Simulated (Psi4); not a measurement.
# A workflow on GaH3N (SMILES [NH2][GaH])

We compute a geometry optimisation (UHF/pcseg-1), then the harmonic vibrations, then a single-point energy (UMP2/cc-pVTZ) of GaH3N. 

The results are computed with Psi4 1.11.

## Step 1: The structure to begin with

GaH3N: 5 atoms, total charge 0, spin state doublet. As SMILES, `[NH2][GaH]`. The shape was changed from the relaxed one by the stated rule. The run starts from this shape.

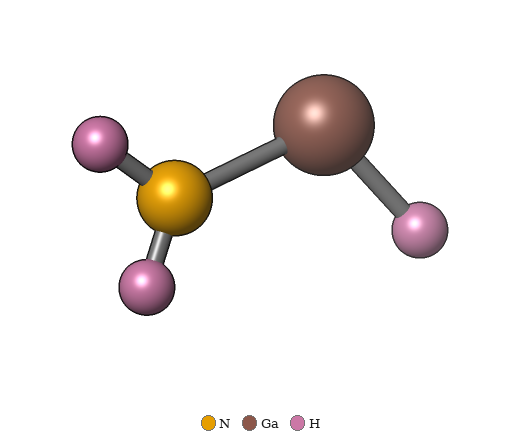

Viewed from a chosen angle; nitrogen amber, gallium brown, hydrogen pink.

## Step 2: A geometry optimisation at UHF/pcseg-1 (density fitting) (run 1)

File gah3n.in:

```
memory 1600 MB

molecule {
  0 2
  N     -0.188965    -0.698556     0.008800
  Ga     0.850080     0.813494     0.473966
  H     -0.906943    -0.828364    -0.657703
  H     -0.086955    -1.627180     0.475383
  H      0.479904     2.070821    -0.409926
}

set {
  basis        pcseg-1
  reference    uhf
  geom_maxiter 60
}

opt('scf')
```

Launch:

```
$ psi4 gah3n.in gah3n.out -n 1
```

gah3n.out:

```text
Psi4 1.11 release

gradient() will perform analytic gradient computation.

   => Loading Basis Set <=

    Name: PCSEG-1
    Role: ORBITAL
    Keyword: BASIS

         ---------------------------------------------------------
                                   SCF
                              UHF Reference
                        1 Threads,   1525 MiB Core
         ---------------------------------------------------------

  ==> Geometry <==

    Molecular point group: c1
    Full point group: C1

    Geometry (in Angstrom), charge = 0, multiplicity = 2:

[... 110 lines left out ...]
  Energy and wave function converged.
[... 334 lines left out ...]
   @Spin Contamination Metric:   6.349759193E-03
[... 229 lines left out ...]
   @S^2 Observed:                7.561125603E-01
[... 229 lines left out ...]
   @S   Observed:                5.000000000E-01
[... 239 lines left out ...]
    Nuclear Repulsion Energy =             95.0620677905435087
[... 252 lines left out ...]
 Dipole X            :          3.3358482           -3.4230187           -0.0871705
[... 357 lines left out ...]
	  Convergence Criteria     1.00e-06 *    3.00e-04 *             o    1.20e-03 *             o
[... 4 lines left out ...]
Next Geometry in Ang
	Fragment 1 (Ang)

	    N  -0.7852792129  -1.2281140078  -0.3101703958
	   Ga   0.1936743763   0.2756612695   0.0862058247
	    H  -1.4969244271  -1.2689705734  -1.0130664755
	    H  -0.6814600201  -2.1124233542   0.1439040656
	    H  -0.1251325176   1.5807745247  -0.7493161629

    Final optimized geometry and variables:
    Molecular point group: c1
    Full point group: C1

    Geometry (in Angstrom), charge = 0, multiplicity = 2:

    N           -0.785508972795    -1.228030510064    -0.309956861636
    GA           0.193258186413     0.275821529214     0.086646378027
    H           -1.497106616762    -1.268882819398    -1.012900831219
    H           -0.680989424311    -2.112592579282     0.143459172802
    H           -0.124774973921     1.580612238383    -0.749691001853

    Psi4 run time: 0:00:04.47

[set-up sections that repeat, and orbital energies of the middle runs, are left out above]
```

Standard output:

```text
Optimizer: Optimization complete!
```

It took 5.4 s on 1 thread of INTEL XEON PLATINUM 8581C at 2.30GHz (Emerald Rapids), shared host; peak memory 0.23 GiB.

The path in brief:

```csv
step,energy from the first frame kept (eV),largest force (eV/Å)
0,0.0000,2.5981
1,-0.1241,0.3246
2,-0.1319,0.0914
3,-0.1329,0.0461
4,-0.1332,0.0285
5,-0.1332,0.0034
6,-0.1332,0.0008
```

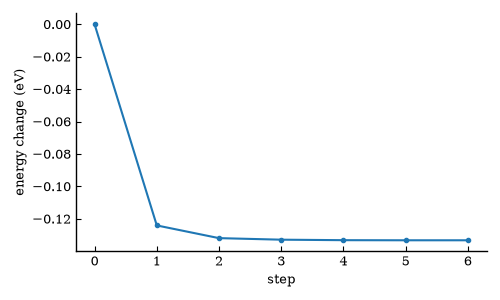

Energy along the run.

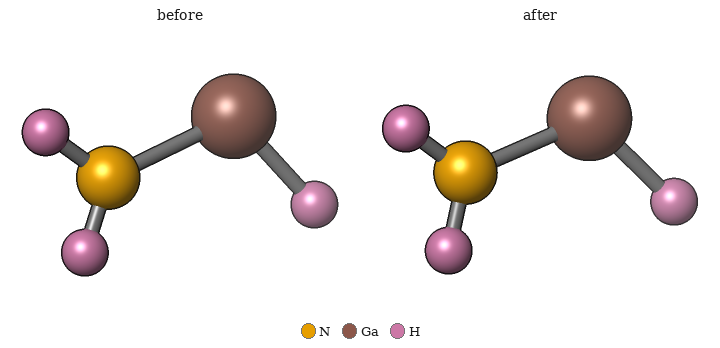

Before and after, at one scale.

After the run. Bond lengths: N1–Ga2 1.838 Å, N1–H3 1.001 Å, N1–H4 0.999 Å, Ga2–H5 1.582 Å. Angles: N1–Ga2–H5 117.0°, Ga2–N1–H3 124.3°, Ga2–N1–H4 124.8°, H3–N1–H4 110.9°.

## Step 3: Vibrational wavenumbers at UHF/pcseg-1 (density fitting) (run 2)

File calc.in:

```
memory 1.6 GB

molecule {
  0 2
  N     -0.140637    -0.694002     0.064609
  Ga     0.838131     0.809850     0.461212
  H     -0.852234    -0.734854    -0.638335
  H     -0.036117    -1.578564     0.518025
  H      0.520097     2.114641    -0.375125
}

set {
  basis pcseg-1
  reference uhf
  t 600.0
  rotational_symmetry_number 1
}

result, w = freq('hf', return_wfn=True)
```

Launch:

```
$ psi4 -n 1 calc.in calc.out
```

calc.out:

```text
Psi4 1.11 release

gradient() will perform analytic gradient computation.

   => Loading Basis Set <=

    Name: PCSEG-1
    Role: ORBITAL
    Keyword: BASIS

         ---------------------------------------------------------
                                   SCF
                              UHF Reference
                        1 Threads,   1525 MiB Core
         ---------------------------------------------------------

  ==> Geometry <==

    Molecular point group: c1
    Full point group: C1

    Geometry (in Angstrom), charge = 0, multiplicity = 2:

[... 96 lines left out ...]
   @DF-UHF iter   2: -1979.12086524906226   -5.57484e-01   4.50451e-03 ADIIS/DIIS
[... 9 lines left out ...]
   @DF-UHF iter  12: -1979.15136339247488   -1.06274e-09   1.56099e-07 DIIS
[... 52 lines left out ...]
    Final Occupation by Irrep:
[... 225 lines left out ...]
   @DF-UHF iter SAD: -1974.12839555311052   -1.97413e+03   0.00000e+00
[... 9 lines left out ...]
   @DF-UHF iter  10: -1979.15136338631055   -4.91495e-08   6.85176e-07 DIIS
[... 12 lines left out ...]
   @S   Expected:                5.000000000E-01
[... 81 lines left out ...]
 Dipole Z            :          2.1126328           -2.0839758            0.0286571
[... 50 lines left out ...]
  Basis Set: (PCSEG-1 AUX)
    Blend: DEF2-UNIVERSAL-JKFIT
    Number of shells: 103
    Number of basis functions: 397
    Number of Cartesian functions: 524
    Spherical Harmonics?: true
    Max angular momentum: 5

RuntimeError: Engine::lmax_exceeded -- angular momentum limit exceeded

Printing out the relevant lines from the Psithon --> Python processed input file:
    core.IO.set_default_namespace("")
    core.set_global_option("BASIS", "pcseg-1")
    core.set_global_option("REFERENCE", "uhf")
    core.set_global_option("T", 600.0)
    core.set_global_option("ROTATIONAL_SYMMETRY_NUMBER", 1)
--> result, w = freq('hf', return_wfn=True)

!-----------------------------------------------------------!
!                                                           !
!  Engine::lmax_exceeded -- angular momentum limit exceeded !
!                                                           !
!-----------------------------------------------------------!

    Psi4 run time: 0:00:01.40
```

It took 2.1 s on 1 thread of INTEL XEON PLATINUM 8581C at 2.30GHz (Emerald Rapids), shared host; peak memory 0.26 GiB.

The program stopped with an error.

## Step 4: The energy at UMP2/cc-pVTZ (density fitting, density fitting for correlation) (run 3)

File gah3n.inp:

```
memory 1.6 GB

molecule mol {
  0 2
  N
  Ga 1 1.837621
  H 1 1.001084 2 124.30163
  H 1 0.99948 3 110.90165 2 -179.97323
  H 2 1.582114 1 116.98538 4 179.94215
  symmetry c1
}

set {
  reference uhf
  freeze_core true
}

E, wfn = energy("mp2/cc-pVTZ", return_wfn=True)
```

Launch:

```
$ psi4 gah3n.inp gah3n.out -n 1
```

gah3n.out:

```text
Psi4 1.11 release

    SCF Algorithm Type (re)set to DF.

   => Loading Basis Set <=

    Name: CC-PVTZ
    Role: ORBITAL
    Keyword: BASIS

         ---------------------------------------------------------
                                   SCF
                              UHF Reference
                        1 Threads,   1525 MiB Core
         ---------------------------------------------------------

  ==> Geometry <==

    Molecular point group: c1
    Full point group: C1

    Geometry (in Angstrom), charge = 0, multiplicity = 2:

[... 99 lines left out ...]
   @DF-UHF iter   5: -1979.48799504309454   -3.99197e-04   6.54018e-05 DIIS
[... 6 lines left out ...]
   @DF-UHF iter  12: -1979.48807938048981   -3.69391e-09   9.03808e-08 DIIS
[... 9 lines left out ...]
   @S^2 Observed:                7.568034923E-01
[... 56 lines left out ...]
    Two-Electron Energy =                 876.5934047020651860
[... 63 lines left out ...]
	 Same-Spin Energy          =      -0.0923532222617104 [Eh]
[... 11 lines left out ...]
	 SCS Total Energy          =   -1979.8414941184512372 [Eh]
[... 2 lines left out ...]
	total time  =          1 seconds =       0.02 minutes

    Psi4 run time: 0:00:03.30
```

Run time: 4.2 s. Hardware: 1 thread of INTEL XEON PLATINUM 8581C at 2.30GHz (Emerald Rapids), shared host; peak memory 0.63 GiB.

## Step 5: Summary of results

| quantity | value |
| --- | --- |
| run 1, UHF/pcseg-1: total energy at the end | -1979.15136 Eh |
| run 1, UHF/pcseg-1: dipole moment | 0.79 D |
| run 1, UHF/pcseg-1: HOMO energy (highest over α and β) | -8.28 eV |
| run 1, UHF/pcseg-1: LUMO energy (lowest over α and β) | 1.14 eV |
| run 1, UHF/pcseg-1: ⟨S²⟩ | 0.756 |
| run 3, UMP2/cc-pVTZ: total energy | -1979.84929 Eh |
| run 3, UMP2/cc-pVTZ: HOMO energy (Hartree–Fock orbitals) (highest over α and β) | -8.25 eV |
| run 3, UMP2/cc-pVTZ: LUMO energy (Hartree–Fock orbitals) (lowest over α and β) | 1.13 eV |
| run 3, UMP2/cc-pVTZ: correlation energy (10 core orbitals frozen) | -361.2 mEh |
| run 3, UMP2/cc-pVTZ: ⟨S²⟩ | 0.757 |
| run 2, UHF/pcseg-1 | no result (crashed) |

What this shows: The optimisation (run 1, UHF/pcseg-1) took 7 steps and changed the energy by -0.133 eV. 1 of the 3 runs gave no usable result.
